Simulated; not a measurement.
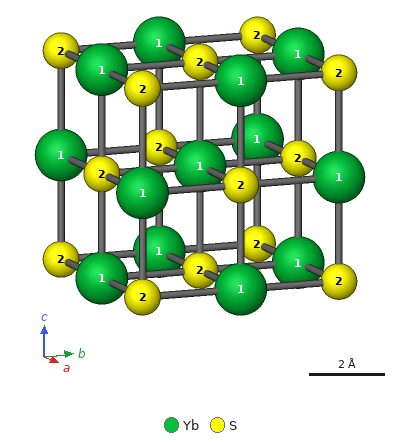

The structure as given in the input (ball-and-stick view of the cell 4 times as large as that of the calculation, set on its symmetry axes, seen slightly off an axis; atoms are numbered from 1 in the order of the input). An atom can appear more than once, as a periodic image.

**Single-point calculation, with input and output: YbS**

The run: single-point calculation of YbS (Fm-3m, 2 atoms in the cell). Method and program: DFT PBE+U, scalar-relativistic, plane waves, PAW, Ueff = 6 eV on Yb f; Ueff = 5.5 eV on S p, no spin polarisation.

The structure was built on a prototype by a generator; it need not be a known phase. Figures and captions count atoms from 1; the log counts them from 0 in places.

The program's output:
```
Yb: projections on atomic orbitals take those of the free atom [Kr 4d10] 4f14 5s2 5p6 5d0 6s2, of charge +0.00 (hamiltonian.pseudopotentials.projection_atoms); the dataset's partial waves leave at most 1.5e-4 of an orbital's norm unspanned inside its sphere
S: projections on atomic orbitals take those of the free atom [Ne] 3s2 3p4, of charge +0.00 (hamiltonian.pseudopotentials.projection_atoms); the dataset's partial waves leave at most 1.6e-7 of an orbital's norm unspanned inside its sphere
Engine: dft, aarch64-unknown-linux-gnu
Pseudopotentials: kind: paw
Pseudopotential: Yb, paw, valence charge 24, recommended cutoff 420 eV (normal), Yb.paw
Pseudopotential: S, paw, valence charge 6, recommended cutoff 420 eV (normal), S.paw
Functional definition: PBE
  parameter kappa = 0.804
  parameter beta = 0.06672455060314922
  exchange = pbe_x(kappa = kappa, mu = beta*pi^2/3)
  correlation = pbe_c(beta = beta)
Crystal: 2 atoms, lattice volume = 46.197 Å³
Basis set: ecut = 420 eV, 893 PW (Γ), exchange–correlation on 54×54×54 points (8 copies of the dense FFT grid, shifted against one another)
Bands: 19, of which v1, the nominal top of the filled ones, is band 15 counted from 1 (14 counted from 0)
Symmetry: 48 space group operations
Space group: Fm-3m (ITA 225), of the structure as read, at distance tolerance 3.6e-5 Å
k-points: 16 of 216
Non-local potential: Yb, projectors of the file, l = 0: 3, l = 1: 2, l = 2: 2, l = 3: 3
Non-local potential: S, projectors of the file, l = 0: 2, l = 1: 2, l = 2: 2
PAW form: soft (Blöchl's): semilocal exchange-correlation on the pseudo side does not see the compensation charge
PAW one-centre angular grid: Yb, 590 points (default); XC on 64 Gauss nodes
PAW one-centre angular grid: S, 110 points (default); XC on 64 Gauss nodes
Initial density: superposition of atomic densities (chi_scale 0.1, normalization cell)
Initial wavefunctions: pseudopotential atomic-orbital guess
Functional: x = pbe(κ = 0.804, μ = 0.2195149727645171), c = pbe(β = 0.06672455060314922)
SCF iter   1: F=—  HF=-14698.463705 eV  |F-HF|=—  |Δ(HF+E_count)|=         —  Δρ=5.56e-2  dr2=1.79e0  ethr=3.10e-3  ⟨swp⟩=5.4  Hψ=1449  notcnv=0
preconditioner: auto → none  [insulator: Δε(μ)=2.216 eV  Ē_g=12.121 eV  σ=0.100 eV  W_gap=1.00  n_scr=14 (ndim 8)  ℏωp=28.9 eV  f_vac=0.000  D(μ)=0.00/eV (n_scr^D=0)  ε∞_Penn≈6.7]
SCF iter   2: F=—  HF=-14698.472704 eV  |F-HF|=—  |Δ(HF+E_count)|=   9.00e-3  Δρ=3.77e-2  dr2=5.08e-1  ethr=3.10e-3  ⟨swp⟩=2.9  Hψ=791  notcnv=0
SCF iter   3: F=—  HF=-14698.412186 eV  |F-HF|=—  |Δ(HF+E_count)|=   6.05e-2  Δρ=3.29e-2  dr2=4.01e-1  ethr=1.69e-3  ⟨swp⟩=3.5  Hψ=860  notcnv=0
SCF iter   4: F=—  HF=-14698.327431 eV  |F-HF|=—  |Δ(HF+E_count)|=   8.48e-2  Δρ=1.75e-2  dr2=1.16e-1  ethr=1.34e-3  ⟨swp⟩=2.7  Hψ=621  notcnv=0
SCF iter   5: F=—  HF=-14698.316657 eV  |F-HF|=—  |Δ(HF+E_count)|=   1.08e-2  Δρ=2.15e-3  dr2=1.97e-3  ethr=3.87e-4  ⟨swp⟩=2.6  Hψ=704  notcnv=0
SCF iter   6: F=—  HF=-14698.317031 eV  |F-HF|=—  |Δ(HF+E_count)|=   3.74e-4  Δρ=3.76e-4  dr2=6.90e-5  ethr=6.58e-6  ⟨swp⟩=2.1  Hψ=563  notcnv=0
SCF iter   7: F=—  HF=-14698.317081 eV  |F-HF|=—  |Δ(HF+E_count)|=   5.05e-5  Δρ=8.65e-5  dr2=1.82e-6  ethr=2.30e-7  ⟨swp⟩=2.2  Hψ=515  notcnv=0
SCF iter   8: F=—  HF=-14698.317082 eV  |F-HF|=—  |Δ(HF+E_count)|=   1.26e-6  Δρ=2.35e-5  dr2=2.00e-7  ethr=6.06e-9  ⟨swp⟩=2.0  Hψ=512  notcnv=0
SCF iter   9: F=-14698.317082 eV  HF=-14698.317082 eV  |F-HF|=4.24e-10  |Δ(HF+E_count)|=   2.08e-8  Δρ=1.64e-6  dr2=8.64e-10  ethr=3.33e-10  ⟨swp⟩=6.9  Hψ=1657  notcnv=0
SCF 1 converged in 9 iterations: F = -14698.317082 eV  dr2 = 8.64e-10
  greatest PAW one-centre occupation: 0.996 electrons in one spin orbital (limit 2), on the Yb atom at site 0 (counted from 0), in its partial waves of l = 0
SCF converged after 9 iterations
Free energy (F): -14698.317082 eV
Harris-Foulkes:  -14698.317082 eV  (|F-HF|=4.24e-10)
Internal energy: -14698.317082 eV  (E = F + TS)
E sigma→0 (E₀):  -14698.317082 eV
Fermi energy:    10.762395 eV
--- Per-component energies (eV) ---
  E_band       = 24.318720
  E_kinetic    = 463.286990
  E_local      = -6390.478136  (includes V_loc(G=0)·N_el)
  E_nonlocal   = 592.796621
  E_hartree    = 2801.629518
  E_xc         = -261.534493
  E_vxc        = -292.263968  (∫ρ·V_xc dr)
  E_hubbard    = 2.615811  (on-site DFT+U / exact-exchange correction)
  E_vhub       = -50.084016  (the Hubbard potential's part of the band-sum identity)
  E_paw        = -7963.091928  (= ΣΔE_a)
  E_vpaw       = 97.799397  (= ΣTr[D̂ρ^β])
  E_aug_tail   = 0.000005  (compensation charges beyond the density's cutoff)
  E_ewald      = -3943.541471
  E_smearing   = -0.000000  (= −TS)
  E_closure    = -0.000000  (closes the sum)
  Σ components = -14698.317082   (vs F -14698.317082, Δ=0.00e0)
--- Forces (eV/Å), atoms counted from 1 ---
  atom   1  Yb     0.00000000    -0.00000000     0.00000000
  atom   2  S     -0.00000000     0.00000000     0.00000000
  max |Σ_I F_I| component: 1.02e-28 eV/Å
--- Stress (GPa, compression-positive) ---
        3.644093       0.000000       0.000000
       -0.000000       3.644093      -0.000000
        0.000000       0.000000       3.644093
  P = ⅓ Tr σ = 3.6441 GPa (36.441 kbar)
--- Band table (eV; the first three rows and the last of 16) ---
  k-point 0: bands = ["-39.0945", "-11.6051", "-11.6051", "-11.6051", "-1.7092", "7.6866", "7.6866", "7.6866", "9.4859", "9.6236", "9.6236", "9.6236", "10.0156", "10.0156", "10.0156", "13.1299", "13.7017", "13.7017", "13.7017"]
  k-point 1: bands = ["-39.0962", "-11.6610", "-11.6075", "-11.6075", "-1.4720", "6.9380", "7.5173", "7.5173", "9.4996", "9.5958", "9.5958", "9.6245", "9.8091", "9.8504", "9.8504", "13.6257", "14.2197", "14.2197", "14.4229"]
  k-point 2: bands = ["-39.0979", "-11.7689", "-11.6121", "-11.6121", "-0.9483", "5.7139", "7.1927", "7.1927", "9.5108", "9.5440", "9.5440", "9.6263", "9.6539", "9.6561", "9.6561", "14.1510", "15.5448", "15.5448", "16.0954"]
  k-point 15: bands = ["-39.0927", "-11.7831", "-11.7192", "-11.6793", "-0.8690", "6.2841", "6.6394", "6.8280", "9.5465", "9.5730", "9.5743", "9.5983", "9.6014", "9.6270", "9.7006", "12.9274", "15.3861", "15.8786", "17.2161"]
Occupation matrices written to [file]
```

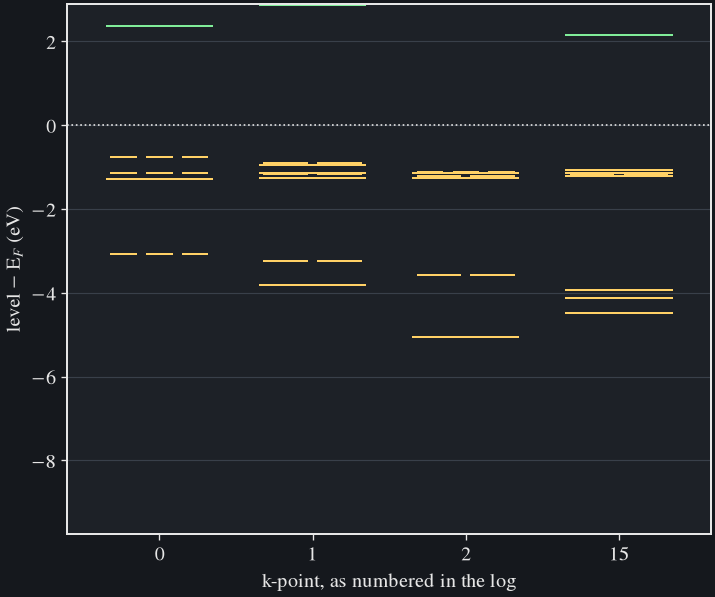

Kohn–Sham levels near the Fermi level (dotted) at the few k-points that the log prints; levels within 0.02 eV of each other stand side by side. Among these points the highest filled and lowest empty levels are 2.91 eV apart; the gap on the full mesh, 1.49 eV, has an edge at a point that isn't printed.

This output came from the following input.

The input:
```yaml
crystal:
  lattice:
    - [0.0, 2.84792914, 2.84792914]
    - [2.84792914, 0.0, 2.84792914]
    - [2.84792914, 2.84792914, 0.0]
  atoms:
    - { symbol: Yb, position: [0.5, 0.5, 0.5] }
    - { symbol: S, position: [0.0, 0.0, 0.0] }
basis:
  ecutwfc: 420
kpoints:
  mp_grid: { grid: [6, 6, 6] }
hamiltonian:
  xc: pbe
  hubbard:
    sites: [{ species: Yb, l: f, u_eff: 6.0 }, { species: S, l: p, u_eff: 5.5 }]
scf:
  occupations: { method: gaussian, width: 0.1 }
output:
  forces: true
  stress: true
  eigenvalues: true
```

Launch command:
```bash
dft run input.yaml --threads 8 --pin off --max-ram 14336MiB --backend cpu --events-out ev --progress --plain --runs-dir out
```

Summary:

- outcome: converged
- space group (tolerance 0.01 Å): Fm-3m (225)
- electrons treated: 30
- free energy: −14698.3171 eV
- Fermi energy: 10.762 eV
- gap on the k-point mesh: 1.49 eV
- pressure: 3.64 GPa
- largest force (length of the vector): under 0.001 eV/Å
- hardware: 8 threads of Arm Neoverse V1, 24 GiB of memory available, shared host
- wall time: 0.59 s (CPU time 2.7 s)
- peak memory: 0.36 GiB

Notes:

DFT+U on an f shell has many self-consistent states, and spin–orbit coupling is left out here.
